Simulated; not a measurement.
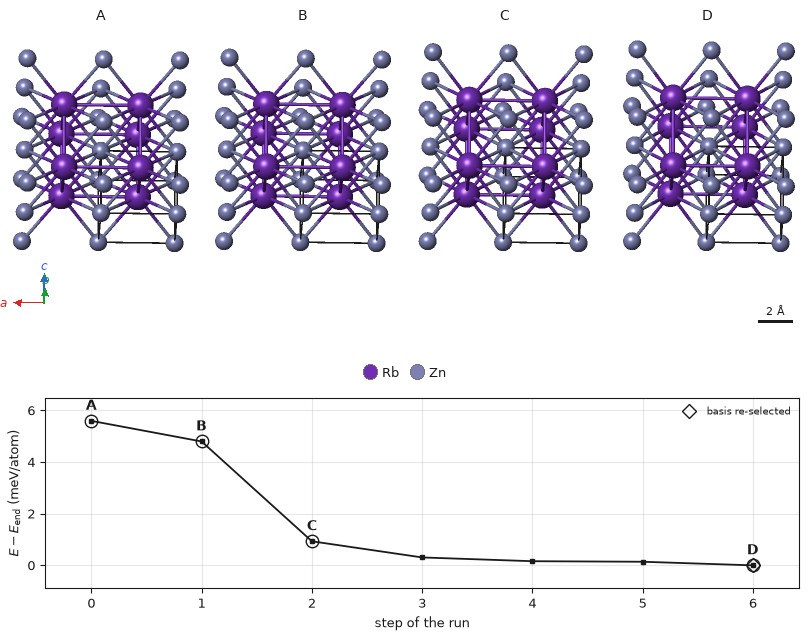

Frames of a relaxation of a crystal of RbZn (built on the CuAu (L1_0)_123 type), marked on the history of the run. The picture is a ball-and-stick view of the cell of the calculation, repeated 2 × 2 × 2 with one cell outlined, seen from a free direction.

Case: CuAu (L1_0) type (P4/mmm, No. 123).

Computed with an electronic-structure code, DFT PBE, scalar-relativistic, plane waves, PAW.

The input:
```yaml
crystal:
  lattice:
    - [4.5730570345, 0.0, 0.0]
    - [0.0, 4.5730570345, 0.0]
    - [0.0, 0.0, 4.0338681396]
  atoms:
    - { symbol: Rb, position: [0.5, 0.5, 0.5] }
    - { symbol: Zn, position: [0.0, 0.0, 0.0] }
basis:
  ecutwfc: 420
kpoints:
  mp_grid: { grid: [12, 12, 14] }
hamiltonian:
  xc: pbe
scf:
  occupations: { method: gaussian, width: 0.1 }
output:
  forces: true
  stress: true
  eigenvalues: true
relax:
  adjacent_minimum: "off"
  f_tol: 0.01
  max_steps: 80
  cell: { stress_tol: 0.05 }
```

Launched with:
```bash
dft run input.yaml --threads 1 --pin off --max-ram 2560MiB --backend cpu --events-out ev --progress --plain --runs-dir out
```

Q: Describe the path.

A: After 5 accepted moves (6 points after the start) the energy has fallen by 5.6 meV per atom. All forces vanish by symmetry, so only the cell relaxes. The pressure goes from 0.16 to 0.00 GPa. At 1 point the geometry stayed and the basis and grid were re-selected for the new cell (energy shift of 0.1 meV per atom at most each time). No atom moves by more than 0.005 Å relative to the cell. The drawn cell changes as follows: a = b 4.573 → 4.449 Å (−2.7 %), c 4.034 → 4.378 Å (+8.5 %); the volume changes by +2.7 %. Among the contacts that change: Rb1–Rb1 4.034 → 4.378 Å, Rb1–Rb1 (another image) 4.573 → 4.449 Å, Rb1–Zn2 3.811 → 3.832 Å. The space group, which depends on the tolerance, stays P4/mmm (No. 123). Energy changes below include the shifts from bases selected anew. From step 0 to 1: volume +0.4 %, energy −0.8 meV per atom. From step 1 to 2: volume +2.7 %, energy −3.9 meV per atom. From step 2 to 6: volume −0.4 %, energy −0.9 meV per atom.

```
step  E − E(0), meV/atom  pressure, GPa  volume, Å³/atom                      note
   0                0.00           0.16           42.180                          
   1               -0.80           0.13           42.357                          
   2               -4.66          -0.04           43.491                          
   3               -5.29           0.09           42.778                          
   4               -5.43           0.01           43.211                          
   5               -5.46           0.00           43.321                          
   6               -5.60           0.00           43.321  same geometry, new basis
```

Timing: the PBE cell relaxation behind this (2 atoms in its input) took 1.8 min on one thread of Intel Xeon Platinum 8488C (Sapphire Rapids), with a peak memory of 0.58 GiB. The host was shared with other jobs. The program was a development build.
